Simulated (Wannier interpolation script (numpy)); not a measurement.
# Spin Hall effect in a 2H WS₂ monolayer

A single layer of WS₂ in the 2H form, a = 3.188 Å in the plane, relaxed without spin–orbit coupling. PBE with spin–orbit coupling in the unnamed code, Wannier interpolation from 5 × 5 × 1 to 190 × 190 × 1 k-points, with Fermi occupations at 100 K. The spin points along the normal z, the current along x and the field along y; exchanging x and y turns the sign.

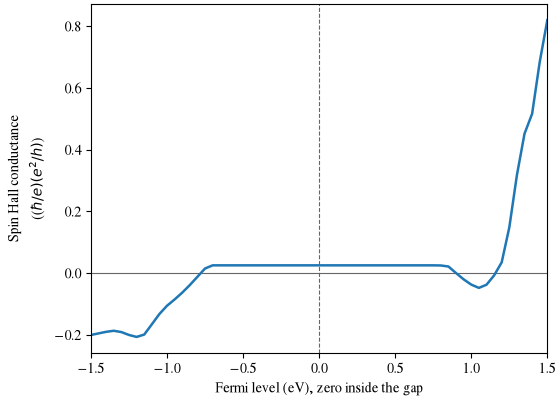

With the Fermi level in the gap the spin Hall conductance is 0.03 (ħ/e)(e²/h). The curve lies farthest from zero at +1.50 eV, the edge of the range, with 0.82 (ħ/e)(e²/h). The bands are held fixed while the Fermi level moves. Impurity scattering (skew scattering, side jump) isn't included.

Values given without a source come from calculations.

Cost of the run (Wannier interpolation script, sums over meshes up to 190×190×1, PBE, spin-orbit, WS2, 3 atoms, k-mesh 5×5×1, cutoff 420 eV): 8.4 s of wall time on 4 threads of Intel Xeon Platinum 8375C at 2.90GHz (Ice Lake), shared host. The earlier runs whose files it reads are not counted.
